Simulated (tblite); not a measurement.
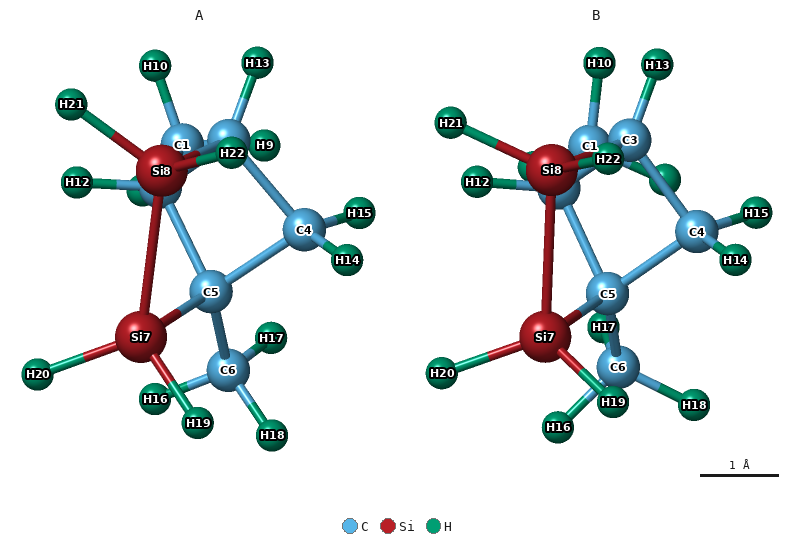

Two geometries of C6H14Si2, drawn at one scale. One is the start of a relaxation, the other its converged end. Style: ball-and-stick. Shown from a free direction.

Theory: GFN2-xTB geometry optimisation, gas phase in tblite 0.8.0. 

Q: Which one is relaxed?

A: Structure A is the relaxed one. The energy falls by 0.846 eV in 86 geometry steps. The largest move after the best rigid fit is that of an H atom, 0.86 Å. Largest moves by element: H 0.86 Å, Si 0.17 Å, C 0.15 Å. Some distances before and after: C–C 1.454 → 1.514 Å, Si–Si 2.272 → 2.326 Å, C–C 1.492 → 1.537 Å, C–Si 1.885 → 1.924 Å. Bond angles that change, for instance: C–C–H 116.8° → 107.6°, Si–Si–H 111.3° → 119.7°, H–Si–H 115.7° → 107.8°. Among other motions, torsion angles change about C–C by about 40°, C–C by about 20°. Cost: 1.5 s on 1 thread of Arm Neoverse N1, with other jobs on the host.
